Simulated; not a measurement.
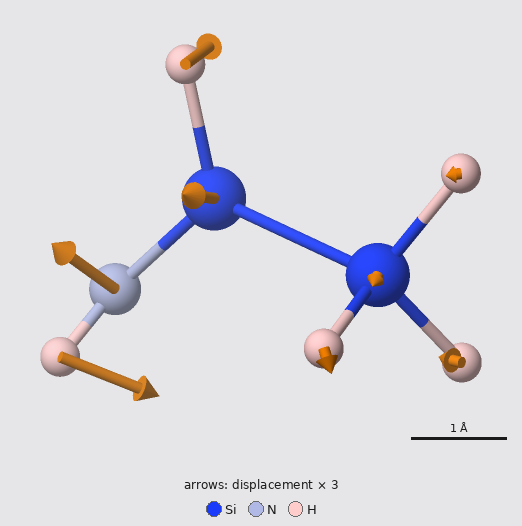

This is a relaxation of Si$_{2}$NH$_{5}$. The starting structure is drawn; orange arrows show the displacements, magnified 3 times. The two geometries are superimposed by the best rigid fit.

A ball-and-stick model, seen at a tilt.

It is one of the separated products of a reaction.

Theory: RKS PBE0-D4/def2-TZVP.

Input file:
```yaml
crystal:
  periodic: [false, false, false]
  atoms:
    - {symbol: Si, position_ang: [-0.267239, 0.299550, -0.713151]}
    - {symbol: N, position_ang: [0.859812, 0.103683, -1.857969]}
    - {symbol: H, position_ang: [-1.362611, 1.334131, -0.767381]}
    - {symbol: Si, position_ang: [-1.016575, -1.434002, 0.710960]}
    - {symbol: H, position_ang: [0.843906, -0.583311, -2.592946]}
    - {symbol: H, position_ang: [-2.014916, -0.995410, 1.732341]}
    - {symbol: H, position_ang: [0.147486, -2.003258, 1.455670]}
    - {symbol: H, position_ang: [-1.629085, -2.536225, -0.080101]}
basis:
  gaussian: {orbitals: def2-TZVP}
hamiltonian: {xc: pbe0, dispersion: d4}
relax: {f_tol: 0.005, max_steps: 200}
```

Command:
```bash
dft run in.yaml --threads 4 --pin off --events-out ev --progress --plain --max-ram 9574MiB
```

Q: What happened in the run?

A: Over 8 accepted moves (9 points after the start) the energy falls by 0.848 eV. Largest force component: 2 eV/Å at the start, 0.0003 eV/Å at the end. The line search rejected the trial step at point 7 of the run, counted from 0. The largest move after the best rigid fit is that of H5, 0.40 Å. By element the largest moves are H 0.40 Å, N 0.37 Å, Si 0.24 Å. Some distances before and after: Si1–H3 1.508 → 1.484 Å, Si1–N2 1.618 → 1.601 Å, Si1–Si4 2.365 → 2.353 Å, Si4–H6 1.494 → 1.487 Å. Bond angles that change, for instance: H3–Si1–Si4 107.1° → 115.9°, N2–Si1–H3 124.3° → 115.9°, Si1–N2–H5 126.0° → 120.1°. Among other motions, groups turn about Si1–N2 by about 70°. Cost: 11 s on 4 threads of Arm Neoverse V2 (shared host).
